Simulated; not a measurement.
**GeF2 (model cell, started as fluorite): following an unstable mode**

Wanted: the energy along a soft mode of GeF2 (model cell, started as fluorite) and the structure at the end.

Program: an electronic-structure code. Level of theory: DFT PBEsol, scalar-relativistic, plane waves, PAW. Results are calculated unless marked as measured.

The structure was built from a prototype and need not be the compound's stable phase.

## Step 1: Set-up

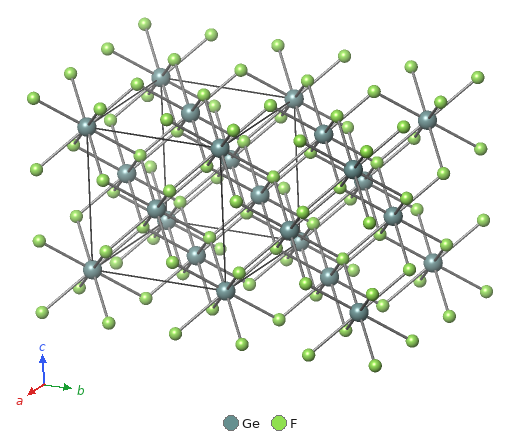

The starting structure, seen slightly off an axis (germanium teal, fluorine green). 1×2×1 cells are drawn. This picture shows the conventional cell, with its axes. Some periodic images of atoms are drawn too.

## Step 2: The dispersion

The cell comes from relaxations at this level that are not shown. Stability and thermal properties need the whole zone. Linear response on a 4×4×4 q mesh gives force constants as far as a supercell of that size would, and the tensors from the zone-centre run are typed in so that the long-range dipole term is interpolated apart.

Input file input.yaml:

```yaml
crystal:
  lattice:
    - [0.0, 2.7266772251, 2.7266772251]
    - [2.7266772251, 0.0, 2.7266772251]
    - [2.7266772251, 2.7266772251, 0.0]
  atoms:
    - { symbol: Ge, position: [0.0, 0.0, 0.0] }
    - { symbol: F, position: [0.25, 0.25, 0.25] }
    - { symbol: F, position: [0.75, 0.75, 0.75] }
kpoints:
  mp_grid: { grid: [8, 8, 8] }
hamiltonian:
  xc: pbesol
scf:
  occupations: { method: fixed }
output:
  eigenvalues: true
phonons:
  method: dfpt
  qmesh: [4, 4, 4]
  temperatures: { t_max: 1000, t_step: 50 }
  qpath:
    path:
      - [[0.0, 0.0, 0.0], [0.5, 0.0, 0.5], [0.625, 0.25, 0.625]]
      - [[0.375, 0.375, 0.75], [0.0, 0.0, 0.0], [0.5, 0.5, 0.5], [0.5, 0.25, 0.75], [0.5, 0.0, 0.5]]
    npoints: 10
  non_analytic_term:
    high_frequency_dielectric_tensor: [[3.8954, 0.0, 0.0], [0.0, 3.8954, 0.0], [0.0, 0.0, 3.8954]]
    born_effective_charges:
      - { species: Ge, tensor: [[3.5123, 0.0, 0.0], [0.0, 3.5123, 0.0], [0.0, 0.0, 3.5123]] }
      - { species: F, tensor: [[-1.7561, 0.0, 0.0], [0.0, -1.7561, 0.0], [0.0, 0.0, -1.7561]] }
      - { species: F, tensor: [[-1.7561, 0.0, 0.0], [0.0, -1.7561, 0.0], [0.0, 0.0, -1.7561]] }
    source: "zone-centre run at this cell"
```

The run is started by

```sh
dft run input.yaml --threads 4 --pin off --max-ram 7168MiB --backend cpu --events-out ev --progress --plain --runs-dir out
```

Numbers of over 12 decimals in the logs are rounded to 6 here.

What it wrote:

```text
Warning: phonons: the dynamical matrix that this run interpolates holds no multipole term above the dipole-dipole one, and a site of this crystal is no centre of inversion, so its interpolated transverse optical and acoustic branches and sound speeds can stay off near Gamma, and the density of states and the thermodynamics with them. What a run solves at a wave vector of phonons.qpoints, Gamma apart, where the deck admits one, is free of this, and under fd what a larger phonons.supercell samples
Engine: dft, aarch64-unknown-linux-gnu
Pseudopotentials: kind: paw
Pseudopotential: Ge, paw, valence charge 14, recommended cutoff 420 eV (normal), Ge.paw
Pseudopotential: F, paw, valence charge 7, recommended cutoff 420 eV (normal), F.paw
Functional definition: PBEsol
  exchange = pbesol_x
  correlation = pbesol_c
Crystal: 3 atoms, lattice volume = 40.544 Å³
Basis set: ecut = 420 eV, 821 PW (Γ), exchange–correlation on 54×54×54 points (8 copies of the dense FFT grid, shifted against one another)
Bands: 18, of which v1, the nominal top of the filled ones, is band 14 counted from 1 (13 counted from 0)
Symmetry: 48 space group operations
k-points: 29 of 512
Non-local potential: Ge, projectors of the file, l = 0: 2, l = 1: 2, l = 2: 3, l = 3: 1
Non-local potential: F, projectors of the file, l = 0: 2, l = 1: 2, l = 2: 1
PAW form: soft (Blöchl's): semilocal exchange-correlation on the pseudo side does not see the compensation charge
PAW frozen core: Ge, regenerated for the run's functional, and the local potential with it (the file was generated under x = pbe(κ = 0.804, μ = 0.219515), c = pbe(β = 0.066725))
PAW frozen core: F, regenerated for the run's functional, and the local potential with it (the file was generated under x = pbe(κ = 0.804, μ = 0.219515), c = pbe(β = 0.066725))
PAW one-centre angular grid: Ge, 590 points (default); XC on 64 Gauss nodes
PAW one-centre angular grid: F, 110 points (default); XC on 64 Gauss nodes
Initial density: superposition of atomic densities (neutral atoms: chi_scale 0, normalization atom), corrected by the library's trained network
Initial wavefunctions: pseudopotential atomic-orbital guess
Functional: x = pbesol(κ = 0.804, μ = 0.123457), c = pbesol(β = 0.046)
SCF iter   1: F=—  HF=-5854.497155 eV  |F-HF|=—  |Δ(HF+E_count)|=         —  Δρ=1.39e-2  dr2=4.97e-2  ethr=1.77e-3  ⟨swp⟩=3.9  Hψ=2104  notcnv=0  defer=38
preconditioner: auto → none  [insulator: Δε(μ)=3.585 eV  Ē_g=20.188 eV  n_scr=14 (ndim 8)  ℏωp=30.9 eV  f_vac=0.119  ε∞_Penn≈3.3]
SCF iter   2: F=—  HF=-5854.489183 eV  |F-HF|=—  |Δ(HF+E_count)|=   7.97e-3  Δρ=8.49e-3  dr2=1.94e-2  ethr=1.77e-4  ⟨swp⟩=2.0  Hψ=1087  notcnv=0  defer=44
SCF iter   3: F=—  HF=-5854.483689 eV  |F-HF|=—  |Δ(HF+E_count)|=   5.49e-3  Δρ=6.55e-4  dr2=1.24e-4  ethr=6.92e-5  ⟨swp⟩=2.0  Hψ=776  notcnv=0  defer=48
SCF iter   4: F=—  HF=-5854.483762 eV  |F-HF|=—  |Δ(HF+E_count)|=   7.30e-5  Δρ=2.03e-4  dr2=8.52e-6  ethr=4.42e-7  ⟨swp⟩=2.0  Hψ=743  notcnv=0  defer=46
SCF iter   5: F=—  HF=-5854.483775 eV  |F-HF|=—  |Δ(HF+E_count)|=   1.36e-5  Δρ=3.09e-5  dr2=1.71e-7  ethr=3.04e-8  ⟨swp⟩=2.1  Hψ=740  notcnv=0  defer=7
SCF iter   6: F=—  HF=-5854.483777 eV  |F-HF|=—  |Δ(HF+E_count)|=   1.71e-6  Δρ=6.98e-6  dr2=1.19e-8  ethr=6.10e-10  ⟨swp⟩=2.0  Hψ=925  notcnv=0
SCF iter   7: F=—  HF=-5854.483777 eV  |F-HF|=—  |Δ(HF+E_count)|=   8.78e-9  Δρ=1.21e-6  dr2=2.48e-10  ethr=4.24e-11  ⟨swp⟩=2.0  Hψ=922  notcnv=0
SCF iter   8: F=-5854.483777 eV  HF=-5854.483777 eV  |F-HF|=1.82e-12  |Δ(HF+E_count)|=  1.82e-12  Δρ=1.00e-7  dr2=1.90e-12  ethr=1.00e-12  ⟨swp⟩=5.7  Hψ=2992  notcnv=0
SCF 1 converged in 8 iterations: F = -5854.483777 eV  dr2 = 1.90e-12
  greatest PAW one-centre occupation: 0.999 electrons in one spin orbital (limit 2), on the Ge atom at site 0 (counted from 0), in its partial waves of l = 2
NSCF: frozen V_eff on 29 k-points
NSCF: frozen V_eff on 59 k-points
DFPT response loops at q = (0, 0, 0) (fractional): preconditioner auto → none (the input reference at scf.mixing.eps_inf says where Resta's filter doesn't serve); β = 0.50; Broyden in place of MSR1
NSCF: frozen V_eff on 576 k-points
DFPT response loops at q = (0, 0, 0.25) (fractional): mixed as the last ones told, above
NSCF: frozen V_eff on 300 k-points
DFPT response loops at q = (0, 0, -0.5) (fractional): preconditioner auto → Resta (q_TF=auto, 2.565 Å⁻¹)  ε∞=4.0 (no band partly filled); β = 1.00, the filter's whole step (`scf.mixing.beta` (0.50) is not read by the response loops at its default; to damp them type it under 1.00, their step now; it binds the ground state too); Broyden in place of MSR1
NSCF: frozen V_eff on 328 k-points
DFPT response loops at q = (0, 0.25, 0.25) (fractional): preconditioner auto → none (the input reference at scf.mixing.eps_inf says where Resta's filter doesn't serve); β = 0.50; Broyden in place of MSR1
NSCF: frozen V_eff on 1024 k-points
DFPT response loops at q = (0, 0.25, -0.5) (fractional): mixed as the last ones told, above
NSCF: frozen V_eff on 576 k-points
DFPT response loops at q = (0, 0.25, -0.25) (fractional): mixed as the last ones told, above
NSCF: frozen V_eff on 190 k-points
DFPT response loops at q = (0, -0.5, -0.5) (fractional): preconditioner auto → Resta (q_TF=auto, 2.565 Å⁻¹)  ε∞=4.0 (no band partly filled); β = 1.00, the filter's whole step (`scf.mixing.beta` (0.50) is not read by the response loops at its default; to damp them type it under 1.00, their step now; it binds the ground state too); Broyden in place of MSR1
NSCF: frozen V_eff on 328 k-points
DFPT response loops at q = (0.25, -0.5, -0.25) (fractional): preconditioner auto → none (the input reference at scf.mixing.eps_inf says where Resta's filter doesn't serve); β = 0.50; Broyden in place of MSR1
SCF converged after 8 iterations
Free energy (F): -5854.483777 eV
Harris-Foulkes:  -5854.483777 eV  (|F-HF|=1.82e-12)
Internal energy: -5854.483777 eV  (E = F + TS)
E sigma→0 (E₀):  -5854.483777 eV
Fermi energy:    4.910903 eV
--- Per-component energies (eV) ---
  E_band       = -231.035448
  E_kinetic    = 518.846992
  E_local      = -3404.047316  (includes V_loc(G=0)·N_el)
  E_nonlocal   = 559.353327
  E_hartree    = 1393.707958
  E_xc         = -231.304145
  E_vxc        = -265.966512  (∫ρ·V_xc dr)
  E_paw        = -2356.379707  (= ΣΔE_a)
  E_vpaw       = -426.641552  (= ΣTr[D̂ρ^β])
  E_aug_tail   = 0.003664  (compensation charges beyond the density's cutoff)
  E_ewald      = -2335.667371
  E_core_change = 1.002821  (= ΣΔE_core)
  E_smearing   = -0.000000  (= −TS)
  E_closure    = 0.000000  (closes the sum)
  Σ components = -5854.483777   (vs F -5854.483777, Δ=0.00e0)
--- Band table (eV; the first three rows and the last of 29) ---
  k-point 0: bands = [... 10 lower, 1.1081, 2.1895, 2.1895, 2.1895, 10.3325, 10.3325, 10.3325, 16.0928]
  k-point 1: bands = [... 10 lower, 1.1041, 2.1215, 2.1215, 2.8652, 10.0713, 10.4917, 10.4917, 16.7800]
  k-point 2: bands = [... 10 lower, 1.1060, 1.9483, 1.9483, 3.8885, 9.7442, 10.8869, 10.8869, 17.8994]
  k-point 28: bands = [... 10 lower, 1.1266, 2.7500, 2.7744, 4.8833, 10.3942, 10.3942, 12.0363, 14.3374]
--- Phonons (Γ-DFPT): 2 representative perturbations + reference (Σ response iterations 7) ---
  ASR residual: 2.097e-5 → 0.000e0 eV/Å²; symmetrization residual: 1.530e-7 eV/Å²
  ASR residual per site (eV/Å²): 2.10e-5 6.13e-6 6.13e-6
  Γ frequencies (cm⁻¹): -112.55 -112.55 -112.55 0.00 0.00 0.00 260.59 260.59 260.59
--- Phonons (arbitrary-q DFPT): 8 irreducible q on the 4×4×4 mesh ---
  q = [0.0000, 0.0000, 0.0000] (star 1, of the zone-centre solve; hermiticity 1.15e-7, symmetrization 1.52e-12): -112.55 -112.55 -112.55 -0.00 0.00 0.00 260.59 260.59 260.59
  q = [0.0000, 0.0000, 0.2500] (star 8, 2 solved perturbations on 288 of 512 k-point pairs; hermiticity 7.99e-7, symmetrization 1.26e-12): -115.38 -115.38 74.21 74.21 115.44 216.18 240.91 240.91 353.15
  q = [0.0000, 0.0000, -0.5000] (star 4, 2 solved perturbations on 150 of 512 k-point pairs; hermiticity 1.26e-6, symmetrization 1.21e-12): -124.53 -124.53 47.78 116.82 116.82 216.24 216.24 237.34 312.20
  q = [0.0000, 0.2500, 0.2500] (star 6, 4 solved perturbations in 528 linear systems a pass and spin channel, the states on 164 of 512 k-point pairs; hermiticity 1.22e-6, symmetrization 4.42e-13): -130.44 -130.44 56.51 56.51 160.22 193.30 229.41 229.41 370.36
  q = [0.0000, 0.2500, -0.5000] (star 24, 4 solved perturbations in 1600 linear systems a pass and spin channel, the states on 512 of 512 k-point pairs; hermiticity 8.37e-7, symmetrization 1.21e-13): -126.83 -111.73 62.59 112.44 127.13 182.58 193.56 217.66 346.27
  q = [0.0000, 0.2500, -0.2500] (star 12, 4 solved perturbations in 904 linear systems a pass and spin channel, the states on 288 of 512 k-point pairs; hermiticity 9.26e-7, symmetrization 7.38e-13): -131.90 -113.30 86.35 130.66 138.57 175.22 202.61 226.89 341.94
  q = [0.0000, -0.5000, -0.5000] (star 3, 4 solved perturbations in 308 linear systems a pass and spin channel, the states on 95 of 512 k-point pairs; hermiticity 1.65e-6, symmetrization 5.97e-13): -126.88 -126.88 24.58 91.49 91.49 176.16 176.16 230.02 359.49
  q = [0.2500, -0.5000, -0.2500] (star 6, 4 solved perturbations in 502 linear systems a pass and spin channel, the states on 164 of 512 k-point pairs; hermiticity 2.03e-6, symmetrization 7.65e-13): -118.54 66.61 69.57 72.25 72.25 185.08 185.08 193.52 348.90
  sum rule: each row above includes the acoustic sum rule's correction from the zone centre's row sums; it moved no ω² by more than (0.30 cm⁻¹)²
  mesh force constants: q→R imaginary residual 6.62e-18; ASR residual 2.097e-5 → 0.000e0 eV/Å²; symmetrization residual 3.553e-15 eV/Å²
  interpolated dispersion: 63 rows × 9 modes
  density of states and harmonic sums: on the 20×20×20 q-mesh, interpolated from the force constants of a 4×4×4 supercell (with the dipole–dipole term of supplied tensors)
  largest difference from the sums on the solved wave vectors: F 9.20e-3 eV, S 1.24e-5 and C_V 4.29e-6 eV/K
  zero-point energy: 0.077845 eV/cell   skipped modes (ω ≤ 0): 517, of them read as no rigid motion or as one in doubt: 514 (2.005e0 modes/cell left out, lowest -143.42 cm⁻¹)   left out of the sums: 2.23e-1 of the cell's modes: C_V's classical limit lies that fraction below 3 k_B per atom; for a crystal, a wire or a layer, F and S can be off by more, and a phonons.interpolated_qmesh denser along its periods is the remedy for the sampling
```

The job ended after 1.8 min (4 threads of Arm Neoverse V1, shared host; peak memory 1.2 GiB; 6.9 min of CPU time).

This step gave:

```yaml
gap_on_the_k_mesh: 3.707 eV
volume_per_atom: 13.51 Å³
sum_rule_residual_before_enforcement: 2.10e-5 eV/Å²
lowest_frequency_on_the_path: -143.4 cm⁻¹
point_group: m-3m
highest_frequency_on_the_path_or_at_a_solved_wavevector: 376 cm⁻¹
highest_optical_mode_at_the_zone_centre_no_lo_to_term: 260.6 cm⁻¹
lowest_optical_zone_centre_mode: -112.5 cm⁻¹
lowest_mode_on_the_q_mesh_acoustic_modes_at_gamma_apart: -131.9 cm⁻¹
```

Frequencies (cm⁻¹) solved at each irreducible wavevector; negative means imaginary. Frequencies by wavevector, by row:

```csv
q in reciprocal lattice units,star,mode 1,mode 2,mode 3,mode 4,mode 5,mode 6,mode 7,mode 8,mode 9
0 0 0,1,-112.5,-112.5,-112.5,0,0,0,260.6,260.6,260.6
0 0 0.25,8,-115.4,-115.4,74.2,74.2,115.4,216.2,240.9,240.9,353.1
0 0 -0.5,4,-124.5,-124.5,47.8,116.8,116.8,216.2,216.2,237.3,312.2
0 0.25 0.25,6,-130.4,-130.4,56.5,56.5,160.2,193.3,229.4,229.4,370.4
0 0.25 -0.5,24,-126.8,-111.7,62.6,112.4,127.1,182.6,193.6,217.7,346.3
0 0.25 -0.25,12,-131.9,-113.3,86.3,130.7,138.6,175.2,202.6,226.9,341.9
0 -0.5 -0.5,3,-126.9,-126.9,24.6,91.5,91.5,176.2,176.2,230,359.5
0.25 -0.5 -0.25,6,-118.5,66.6,69.6,72.2,72.2,185.1,185.1,193.5,348.9
```

Interpolated from a 4×4×4 q mesh, with the LO-TO term (at Γ the limit along the path; where Γ stands inside the path, tables give the limit on arrival). The phonon branches at the labelled points (cm⁻¹):

```csv
point,branch 1,branch 2,branch 3,branch 4,branch 5,branch 6,branch 7,branch 8,branch 9
Γ,-113,-113,0,0,0,261,261,261,376
X,-127,-127,25,92,92,176,176,230,360
U,-120,-68,-41,70,140,160,198,202,352
jump to K,-120,-68,-41,70,140,160,198,202,352
Γ,-113,-113,0,0,0,261,261,261,376
L,-124,-124,48,117,117,216,216,237,312
W,-118,67,70,72,72,185,185,194,349
X,-127,-127,25,92,92,176,176,230,360
```

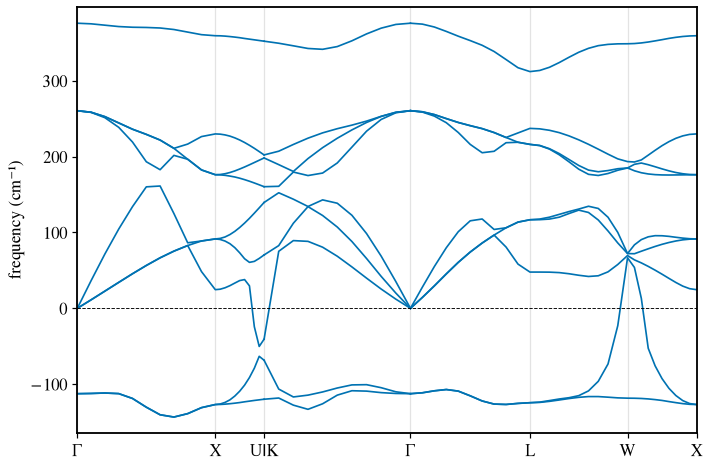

Phonon branches along the path.

Symmetry leaves 8 wavevectors to solve. The lowest mode among them, the acoustic zeros apart, lies at q = (0, 0.25, -0.25) and is imaginary, 131.9i cm⁻¹, so the energy falls along it. Between them the interpolated path dips to 143i cm⁻¹.

## Step 3: The mode frozen in, largest atomic shift 0 Å

The mode followed lies at q = (0, 0.25, 0.25) with frequency 130.4i cm⁻¹ and is 2-fold degenerate, one of the unstable modes though not the softest. At small amplitude the distorted cell has space group no. 63 by a symmetry search on the positions. The undistorted cell that holds it gives the zero of energy on the same k mesh.

System of this step: GeF2 (model cell, started as fluorite). The structure is cubic, space group Fm-3m (No. 225). Conventional cell: a = 5.453 Å, b = 5.453 Å, c = 5.453 Å, α = 90.00°, β = 90.00°, γ = 90.00°. Nearest to Ge lie 8 F at 2.36 Å. F has 4 Ge at 2.36 Å nearest. Farther neighbours and most contacts between anions are not listed.

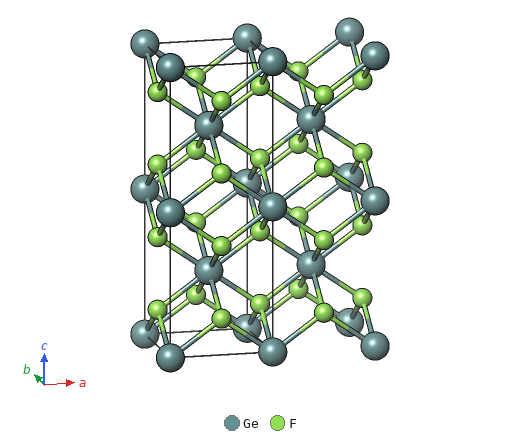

The cell of this step (germanium teal, fluorine green). 2×1×1 cells are drawn. Some periodic images of atoms are drawn too.

Input file input.yaml:

```yaml
crystal:
  lattice:
    - [0.0, -2.7266772251, -2.7266772251]
    - [0.0, 2.7266772251, -2.7266772251]
    - [10.9067089003, 0.0, 0.0]
  atoms:
    - { symbol: Ge, position: [0.5, 0.5, 0.75] }
    - { symbol: Ge, position: [0.5, 0.5, 0.25] }
    - { symbol: Ge, position: [0.0, 0.0, 0.5] }
    - { symbol: Ge, position: [0.0, 0.0, 0.0] }
    - { symbol: F, position: [0.0, 0.5, 0.875] }
    - { symbol: F, position: [0.0, 0.5, 0.375] }
    - { symbol: F, position: [0.5, 0.0, 0.625] }
    - { symbol: F, position: [0.5, 0.0, 0.125] }
    - { symbol: F, position: [0.0, 0.5, 0.125] }
    - { symbol: F, position: [0.0, 0.5, 0.625] }
    - { symbol: F, position: [0.5, 0.0, 0.875] }
    - { symbol: F, position: [0.5, 0.0, 0.375] }
kpoints:
  mp_grid: { grid: [6, 6, 2] }
hamiltonian:
  xc: pbesol
scf:
  occupations: { method: gaussian, width: 0.02 }
output:
  forces: true
  stress: true
  eigenvalues: true
```

What it wrote:

```text
[...]
Crystal: 12 atoms, lattice volume = 162.178 Å³
Basis set: ecut = 420 eV, 3245 PW (Γ), exchange–correlation on 54×54×150 points (8 copies of the dense FFT grid, shifted against one another)
Bands: 68, of which v1, the nominal top of the filled ones, is band 56 counted from 1 (55 counted from 0)
Symmetry: 64 space group operations
[...]
k-points: 20 of 72
[...]
k-point 0: bands = [... 52 lower, 2.8624, 3.7023, 3.7023, 4.5724, 8.6179, 9.0363, 9.0363, 10.3325, ... 5 higher]
  k-point 1: bands = [... 52 lower, 2.8024, 2.8024, 4.3505, 4.3505, 8.6521, 8.6521, 9.8228, 9.8228, ... 5 higher]
  k-point 2: bands = [... 52 lower, 2.9051, 4.1392, 4.1392, 4.7185, 9.1243, 9.3343, 9.3343, 10.0019, ... 5 higher]
  k-point 19: bands = [... 52 lower, 4.7311, 4.7311, 4.7311, 4.7311, 9.1828, 9.1828, 9.1828, 9.1828, ... 5 higher]
[key lines of the parts left out:]
SCF converged after 7 iterations
Free energy (F): -23417.935986 eV
Fermi energy:    6.764432 eV
P = ⅓ Tr σ = 0.0013 GPa (0.013 kbar)
```

The job ended after 3.5 s (4 threads; peak memory 0.61 GiB).

This step gave:

```
pressure                         : 0.001255 GPa
energy from the undistorted cell : 0 meV/atom
```

At this level the gap is 3.71 eV on the k-mesh of the self-consistent run, which can miss the band edges.

## Step 4: The mode frozen in, largest atomic shift 0.14 Å

The atoms are moved along the unstable eigenvector, the largest shift by 0.14 Å, with the cell fixed.

Input file input.yaml:

```yaml
crystal:
  lattice:
    - [0.0, -2.7266772251, -2.7266772251]
    - [0.0, 2.7266772251, -2.7266772251]
    - [10.9067089003, 0.0, 0.0]
  atoms:
    - { symbol: Ge, position: [0.5, 0.5, 0.75] }
    - { symbol: Ge, position: [0.5, 0.5, 0.25] }
    - { symbol: Ge, position: [-0.0218709764, 0.0218709764, 0.5] }
    - { symbol: Ge, position: [0.0218709764, -0.0218709764, 0.0] }
    - { symbol: F, position: [-0.0092574, 0.5351060062, 0.875] }
    - { symbol: F, position: [0.0092574, 0.4648939938, 0.375] }
    - { symbol: F, position: [0.5351060062, -0.0092574, 0.625] }
    - { symbol: F, position: [0.4648939938, 0.0092574, 0.125] }
    - { symbol: F, position: [-0.0092574, 0.5351060062, 0.125] }
    - { symbol: F, position: [0.0092574, 0.4648939938, 0.625] }
    - { symbol: F, position: [0.4648939938, 0.0092574, 0.875] }
    - { symbol: F, position: [0.5351060062, -0.0092574, 0.375] }
kpoints:
  mp_grid: { grid: [6, 6, 2] }
hamiltonian:
  xc: pbesol
scf:
  occupations: { method: gaussian, width: 0.02 }
output:
  forces: true
  stress: true
  eigenvalues: true
```

What it wrote:

```text
[...]
Crystal: 12 atoms, lattice volume = 162.178 Å³
Basis set: ecut = 420 eV, 3245 PW (Γ), exchange–correlation on 54×54×150 points (8 copies of the dense FFT grid, shifted against one another)
Bands: 68, of which v1, the nominal top of the filled ones, is band 56 counted from 1 (55 counted from 0)
Symmetry: 8 space group operations
[...]
k-points: 26 of 72
[...]
k-point 0: bands = [... 52 lower, 2.8141, 3.6006, 3.8673, 4.6644, 8.7168, 8.9565, 9.4925, 10.3163, ... 5 higher]
  k-point 1: bands = [... 52 lower, 2.8291, 2.8291, 4.4280, 4.4280, 8.7522, 8.7522, 10.0359, 10.0359, ... 5 higher]
  k-point 2: bands = [... 52 lower, 2.8974, 4.0283, 4.2788, 4.8018, 9.2096, 9.2572, 9.6845, 10.0542, ... 5 higher]
  k-point 25: bands = [... 52 lower, 4.5737, 4.5737, 4.9295, 4.9295, 9.1703, 9.1703, 9.2831, 9.2831, ... 5 higher]
[key lines of the parts left out:]
SCF converged after 8 iterations
Free energy (F): -23418.042085 eV
Fermi energy:    6.847062 eV
P = ⅓ Tr σ = 1.1097 GPa (11.097 kbar)
```

Wall time 5.5 s (4 threads); peak memory 0.65 GiB.

A gap read on the k-mesh alone can miss the band edges.

Numbers from this step:

```
pressure                         : 1.110 GPa
gap on the k-mesh                : 3.537 eV
energy from the undistorted cell : -8.842 meV/atom
```

The energy, extrapolated to zero smearing, is -8.84 meV/atom against the undistorted cell.

(Part 1 of 2 ends here.)

[Logs are printed without paths, hosts, clocks, repeated set-up lines and the standing remarks that a program may print on its own settings, such as how far it seeks lower states.]

[Hosts, paths, dates, database ids (printed as entryN), source tags and the programs' standing remarks are cut or masked in the printed files.]
